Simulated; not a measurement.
# Infrared lines of NaLuS₂

NaLuS₂ (space group P4̄m2, No. 115), a = 4.138 Å and c = 6.522 Å. Zone-centre modes computed with PBEsol by linear response (a plane-wave cutoff of 420 eV and 6 × 6 × 4 k-points). Each line is drawn with a width of 12 cm⁻¹, chosen for the plot; the lines are those of transverse modes, and the longitudinal ones of polar modes lie higher.

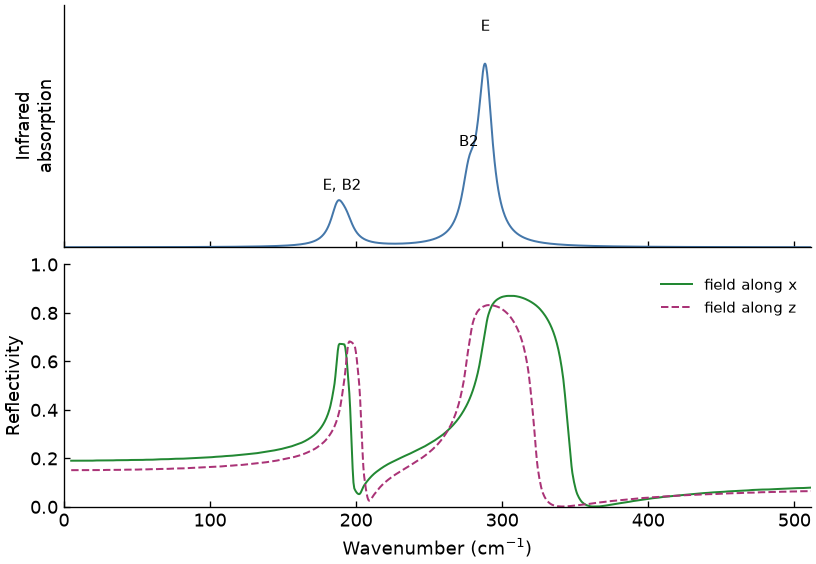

Of the 12 modes at the zone centre three are acoustic. The other 9 lie at six frequencies. In the infrared spectrum the E mode at 288.4 cm⁻¹ stands out. With the field along x more than 80 % of the light is reflected from about 290 to 330 cm⁻¹: the reststrahlen band. The reflectivity treats each mode as an oscillator whose damping is assumed to be 2 % of its frequency.

```
frequency (cm⁻¹)  modes  symmetry  infrared (strongest = 100)
            67.2      2         E                           0
           187.5      2         E                          21
           193.4      1        B2                          10
           270.3      1        A1                           0
           277.3      1        B2                          30
           288.4      2         E                         100
```

This is a hypothetical crystal: its structure was drawn up for calculations, not measured.

Cost of the run (DFPT phonons, PBEsol, NaLuS2, 4 atoms, k-mesh 6×6×4, cutoff 420 eV): 88 s of wall time on 4 threads of Arm Neoverse V1, shared host.
